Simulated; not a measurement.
## Run report: LiBNH3O, nudged elastic band

- system: LiBNH3O
- method: RKS BLYP-D4/cc-pVDZ

It belongs to a series of runs on one base structure; here: band between the two ends. Figures and captions count atoms from 1; the log counts them from 0 in places.

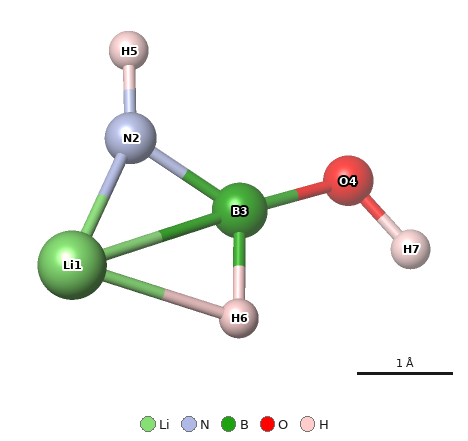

*The starting structure (ball-and-stick view, seen at a tilt; atoms are numbered from 1 in the order of the input). Sticks mark near contacts.*

**The input**
```yaml
crystal:
  periodic: [false, false, false]
  atoms:
    - { symbol: Li, position_ang: [-0.983176, -1.391981, -1.195801] }
    - { symbol: "N", position_ang: [-0.00048, -1.171964, 0.265757] }
    - { symbol: B, position_ang: [0.01109, 0.189677, -0.026002] }
    - { symbol: O, position_ang: [0.623426, 1.231437, 0.678892] }
    - { symbol: H, position_ang: [0.506408, -1.461529, 1.111398] }
    - { symbol: H, position_ang: [-0.626934, 0.511813, -1.080835] }
    - { symbol: H, position_ang: [0.469666, 2.092547, 0.246571] }
basis:
  gaussian: { orbitals: cc-pVDZ }
hamiltonian:
  xc: blyp
  dispersion: d4
neb:
  order_check: false
  images: 7
  f_tol: 0.05
  max_iterations: 60
  initial_path: idpp
  final_atoms:
    - { symbol: Li, position_ang: [-0.95208761, -1.51270823, -1.1217829] }
    - { symbol: "N", position_ang: [0.03014496, -1.00952901, 0.2764151] }
    - { symbol: B, position_ang: [-0.1011953, 0.28893557, -0.2204918] }
    - { symbol: O, position_ang: [0.35458617, 1.5432333, 0.19467706] }
    - { symbol: H, position_ang: [0.5702958, -1.15140133, 1.13893034] }
    - { symbol: H, position_ang: [-0.77901524, 0.38656161, -1.28515129] }
    - { symbol: H, position_ang: [0.87727122, 1.4549081, 1.01738349] }
```

Run on 1 thread of Intel Xeon (Sapphire Rapids), 192 GiB of memory available, shared host.

Run as:
```bash
dft run input.yaml --threads 1 --pin off --max-ram 2048MiB --backend cpu --events-out ev --progress --plain --runs-dir out
```

**Log**
```
Engine: dft, x86_64-unknown-linux-gnu
Functional definition: BLYP
  parameter beta = 0.0042
  parameter a = 0.04918
  parameter b = 0.132
  parameter c = 0.2533
  parameter d = 0.349
  exchange = b88_x(beta = beta)
  correlation = lyp_c(a = a, b = b, c = c, d = d)
786 factors; their error is unknown
mean field evaluation 1: about -4453.6391 eV, gradient 8.5e1 eV
mean field evaluation 2: about -4327.4571 eV, gradient 1.8e2 eV
mean field evaluation 4: about -4467.5401 eV, gradient 2.2e1 eV
mean field evaluation 8: about -4468.5248 eV, gradient 8.7e-2 eV
mean field evaluation 16: about -4468.4862 eV, gradient 4.6e-5 eV
mean field -4468.48615223 eV, -164.2138372459 hartree, gradient 4.6e-5 eV, S^2 0.000000; 0 other end points of the search recorded, 0 dependent functions left out
the calculation of the forces begins
reference -4468.48652709 eV, -164.2138510217 hartree; 13, 13 occupied and 58, 58 virtual orbitals, 786 factors
786 factors; their error is unknown
mean field evaluation 32: about -4468.4969 eV, gradient 4.8e-5 eV
mean field -4468.49693991 eV, -164.2142336858 hartree, gradient 4.8e-5 eV, S^2 0.000000; 0 other end points of the search recorded, 0 dependent functions left out
[... from here on the field's lines of each further geometry are left out, up to the last ...]
NEB iter   1: max|band force component| = 1.965e0 eV/Å  barrier→ = 0.5808 eV  barrier← = 0.5922 eV  Δτ_max = 0.1977 Å  (245 SCF iters)
NEB iter   2: max|band force component| = 1.193e0 eV/Å  barrier→ = 0.3221 eV  barrier← = 0.3336 eV  Δτ_max = 0.0698 Å  (236 SCF iters)
NEB iter   3: max|band force component| = 3.430e-1 eV/Å  barrier→ = 0.2955 eV  barrier← = 0.3070 eV  CI = image 4  Δτ_max = 0.0364 Å  (210 SCF iters)
NEB iter   4: max|band force component| = 2.537e-1 eV/Å  barrier→ = 0.2866 eV  barrier← = 0.2980 eV  CI = image 4  Δτ_max = 0.0488 Å  (221 SCF iters)
NEB iter   5: max|band force component| = 9.875e-2 eV/Å  barrier→ = 0.2796 eV  barrier← = 0.2910 eV  CI = image 4  Δτ_max = 0.0483 Å  (221 SCF iters)
NEB iter   6: max|band force component| = 5.081e-2 eV/Å  barrier→ = 0.2775 eV  barrier← = 0.2889 eV  CI = image 4  Δτ_max = 0.0139 Å  (215 SCF iters)
the calculation of the forces begins
reference -4468.46712473 eV, -164.2131379979 hartree; 13, 13 occupied and 58, 58 virtual orbitals, 786 factors
786 factors; their error is unknown
mean field -4468.20909188 eV, -164.2036554655 hartree, gradient 2.2e-5 eV, S^2 0.000000; 1 other end points of the search recorded, 0 dependent functions left out
the calculation of the forces begins
reference -4468.20946455 eV, -164.2036691610 hartree; 13, 13 occupied and 58, 58 virtual orbitals, 786 factors
NEB iter   7: max|band force component| = 2.177e-2 eV/Å  barrier→ = 0.2773 eV  barrier← = 0.2888 eV  CI = image 4  Δτ_max = 0.0000 Å  (393 SCF iters)
```

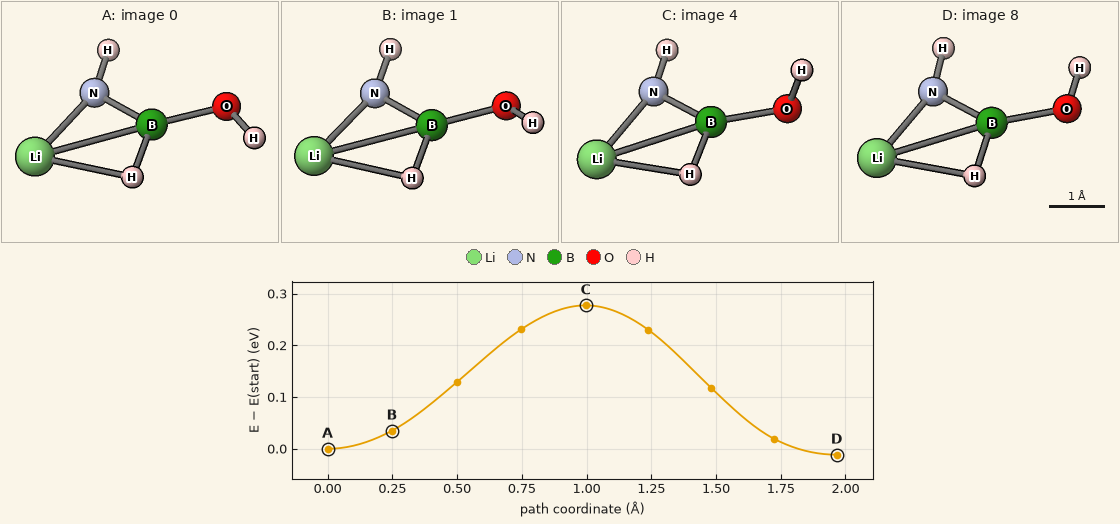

*Images of the last band (counted from 0; ball-and-stick, seen at a tilt) above the energy along the path; the line is a cubic interpolation that uses the forces.*

The highest image is number 4, 0.277 eV above the start and 0.289 eV above the end (the climbing image); the end lies 0.011 eV below the start. The path is 1.97 Å long. The band converged in 7 iterations.

```
Total energy: -4468.41484204 eV, -164.2112166445 hartree
Atom 0 at    -0.804347    -1.449643    -1.287616 Å, force     0.005410     0.000057     0.002711 eV/Å
Atom 1 at     0.241926    -1.094923     0.121026 Å, force     0.001687    -0.014325     0.004756 eV/Å
Atom 2 at    -0.182357     0.219512    -0.019637 Å, force    -0.008698     0.010050    -0.017574 eV/Å
Atom 3 at     0.028324     1.367678     0.772593 Å, force     0.002773    -0.002453     0.004661 eV/Å
Atom 4 at     0.856309    -1.293671     0.921539 Å, force    -0.003895     0.007431    -0.003693 eV/Å
Atom 5 at    -0.969225     0.391657    -1.020604 Å, force     0.001524     0.000143     0.008730 eV/Å
Atom 6 at     0.829370     1.859389     0.512680 Å, force     0.001200    -0.000903     0.000410 eV/Å
Dipole moment:    -0.120010    -0.398311    -0.686354 e Å
this run last wrote the band of iteration 7 to [file]
```

**The last band as extended XYZ (Å, eV, eV/Å)**
```
7
Properties=species:S:1:pos:R:3:forces:R:3 image=0 energy=-4468.69182
Li   -0.9832   -1.3920   -1.1958    0.0001   0.0000   0.0001
N    -0.0005   -1.1720    0.2658   -0.0004   0.0013  -0.0003
B     0.0111    0.1897   -0.0260   -0.0010  -0.0029  -0.0021
O     0.6234    1.2314    0.6789    0.0007   0.0012   0.0013
H     0.5064   -1.4615    1.1114    0.0000   0.0009  -0.0003
H    -0.6269    0.5118   -1.0808    0.0005  -0.0003   0.0012
H     0.4697    2.0925    0.2466    0.0000  -0.0002   0.0001
7
Properties=species:S:1:pos:R:3:forces:R:3 image=1 energy=-4468.65667
Li   -0.9091   -1.4264   -1.2490   -0.0077   0.0194   0.0080
N     0.0316   -1.1688    0.2330   -0.0203  -0.0093   0.0295
B    -0.0566    0.1996   -0.0116    0.0415  -0.0180  -0.0063
O     0.4835    1.2343    0.7618    0.1531  -0.0386  -0.0310
H     0.6007   -1.4204    1.0518   -0.0460  -0.0606   0.0056
H    -0.7238    0.5138   -1.0512    0.0627   0.0300   0.0160
H     0.5737    2.0679    0.2651   -0.1833   0.0770  -0.0219
7
Properties=species:S:1:pos:R:3:forces:R:3 image=2 energy=-4468.56336
Li   -0.8556   -1.4378   -1.2805   -0.0013   0.0147  -0.0029
N     0.0994   -1.1555    0.1921   -0.0530  -0.0391   0.0429
B    -0.1078    0.2051   -0.0100    0.0473  -0.0221  -0.0048
O     0.3088    1.2596    0.8172    0.2242  -0.1007   0.0479
H     0.6921   -1.3729    1.0046   -0.0570  -0.0715   0.0011
H    -0.8032    0.4817   -1.0474    0.0964   0.0609   0.0231
H     0.6664    2.0198    0.3240   -0.2566   0.1579  -0.1073
7
Properties=species:S:1:pos:R:3:forces:R:3 image=3 energy=-4468.46091
Li   -0.8188   -1.4428   -1.2949    0.0011   0.0096  -0.0113
N     0.1758   -1.1289    0.1524   -0.0414  -0.0490   0.0264
B    -0.1489    0.2113   -0.0134    0.0294  -0.0159  -0.0023
O     0.1477    1.3045    0.8229    0.1338  -0.1017   0.1137
H     0.7776   -1.3312    0.9620   -0.0406  -0.0377   0.0015
H    -0.8847    0.4380   -1.0403    0.0736   0.0487   0.0085
H     0.7513    1.9491    0.4114   -0.1560   0.1460  -0.1365
7
Properties=species:S:1:pos:R:3:forces:R:3 image=4 energy=-4468.41447
Li   -0.8043   -1.4496   -1.2876    0.0054   0.0001   0.0027
N     0.2419   -1.0949    0.1210    0.0017  -0.0143   0.0048
B    -0.1824    0.2195   -0.0196   -0.0087   0.0100  -0.0176
O     0.0283    1.3677    0.7726    0.0028  -0.0025   0.0047
H     0.8563   -1.2937    0.9215   -0.0039   0.0074  -0.0037
H    -0.9692    0.3917   -1.0206    0.0015   0.0001   0.0087
H     0.8294    1.8594    0.5127    0.0012  -0.0009   0.0004
7
Properties=species:S:1:pos:R:3:forces:R:3 image=5 energy=-4468.46179
Li   -0.8072   -1.4636   -1.2626    0.0068  -0.0155   0.0279
N     0.2896   -1.0634    0.0972    0.0360   0.0249  -0.0066
B    -0.2066    0.2286   -0.0320   -0.0422   0.0346  -0.0409
O    -0.0338    1.4336    0.6752   -0.0785   0.1089  -0.1714
H     0.9351   -1.2572    0.8734    0.0362   0.0477  -0.0192
H    -1.0558    0.3503   -0.9828   -0.0759  -0.0459   0.0169
H     0.8788    1.7717    0.6315    0.1177  -0.1546   0.1932
7
Properties=species:S:1:pos:R:3:forces:R:3 image=6 energy=-4468.57398
Li   -0.8266   -1.4876   -1.2175    0.0050  -0.0334   0.0441
N     0.3188   -1.0346    0.0819    0.0145   0.0364  -0.0005
B    -0.2260    0.2407   -0.0489   -0.0342   0.0391  -0.0562
O    -0.0378    1.4935    0.5527   -0.0093   0.1279  -0.2668
H     1.0167   -1.2106    0.8148    0.0566   0.0755  -0.0358
H    -1.1437    0.3155   -0.9297   -0.0956  -0.0398   0.0290
H     0.8985    1.6831    0.7467    0.0631  -0.2057   0.2863
7
Properties=species:S:1:pos:R:3:forces:R:3 image=7 energy=-4468.67242
Li   -0.8615   -1.5248   -1.1528   -0.0089  -0.0350   0.0358
N     0.3292   -1.0094    0.0734   -0.0138   0.0155  -0.0010
B    -0.2384    0.2567   -0.0753    0.0024   0.0216  -0.0308
O     0.0062    1.5350    0.4363    0.0424   0.0495  -0.1451
H     1.0972   -1.1468    0.7413    0.0407   0.0678  -0.0296
H    -1.2192    0.2962   -0.8785   -0.0472  -0.0041   0.0039
H     0.8865    1.5931    0.8556   -0.0155  -0.1152   0.1669
7
Properties=species:S:1:pos:R:3:forces:R:3 image=8 energy=-4468.70323
Li   -0.9652   -1.4845   -1.1480    0.0010   0.0006   0.0022
N     0.0189   -1.0141    0.2603   -0.0027  -0.0072  -0.0027
B    -0.0976    0.2935   -0.2161    0.0028   0.0035   0.0006
O     0.3703    1.5361    0.2202    0.0007  -0.0033   0.0022
H     0.5554   -1.1754    1.1216    0.0005   0.0030   0.0005
H    -0.7718    0.4152   -1.2806    0.0000   0.0019   0.0004
H     0.8900    1.4291    1.0425   -0.0024   0.0014  -0.0031
```

**Summary**

```tsv
quantity	value
outcome	converged
highest image above the start	0.277 eV
highest image above the end	0.289 eV
wall time	2.1 min
peak memory	0.14 GiB
```

**Notes**

Whether the highest image is a saddle point, and of what order, was not checked.
